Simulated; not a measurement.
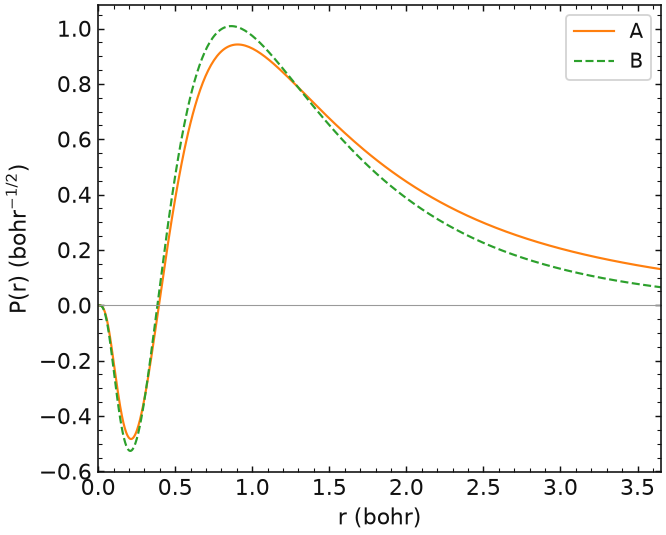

Two nuclei with the same 96 electrons, [Rn] 5f9 7s1 (high spin), were computed: Cf²⁺; Z = 96.75 with 96 electrons. Theory: scalar-relativistic Kohn-Sham, PBE, spin-polarised, spherical densities, finite nucleus (computed with the in-house radial solver).

The plot shows P(r) = r R(r) of the 5f down orbital in both runs (large components where relativistic).

**Which curve belongs to which run?**

A is Z = 96.75 with 96 electrons (⟨r⟩ = 1.31 bohr, eigenvalue −5.34 eV); B is Cf²⁺ (⟨r⟩ = 1.14 bohr, eigenvalue −22.4 eV). The larger nuclear charge pulls the orbital in.

Cost: two timed runs behind this needed 0.34 s of wall time each, on one thread (processor not recorded).
